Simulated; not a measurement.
# Where the states of amorphous 93SiO₂-7P₂O₅ (mol %) lie

Amorphous 93SiO₂-7P₂O₅ (mol %). The cell has 92 atoms. It was melted and quenched with a classical force field, then relaxed with the functional used here. A PBE calculation by the program (a plane-wave cutoff of 420 eV and the Γ point alone). The curves show what each element contributes.

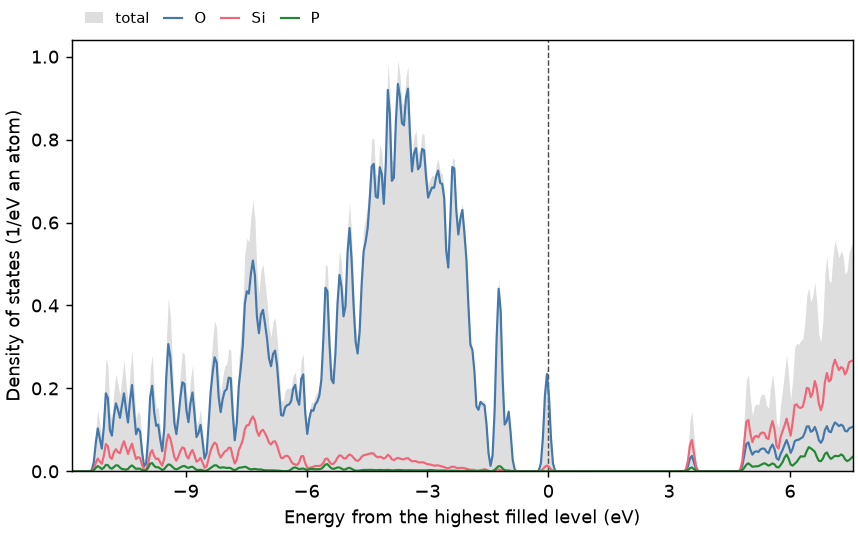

Filled and empty levels are 3.6 eV apart. Only the Γ point was run; other k-points may narrow this a little. The uppermost 1.5 eV of filled states are almost all O p. Above the gap the curves fall short of the total, since atomic orbitals describe the empty states only in part. The group between −11.3 and −0.8 eV holds 6 electrons an oxygen atom: the O p shell. PBE as a rule gives too small a gap. This cell is one sample of the disorder; single levels at the edges of the gap, and with them its width, differ from sample to sample.

Cost of the run (SCF and DOS, PBE, Si13P2O31, 92 atoms, k-mesh 1×1×1, cutoff 420 eV): 21 s of wall time on 4 threads of Arm Neoverse V1, shared host.
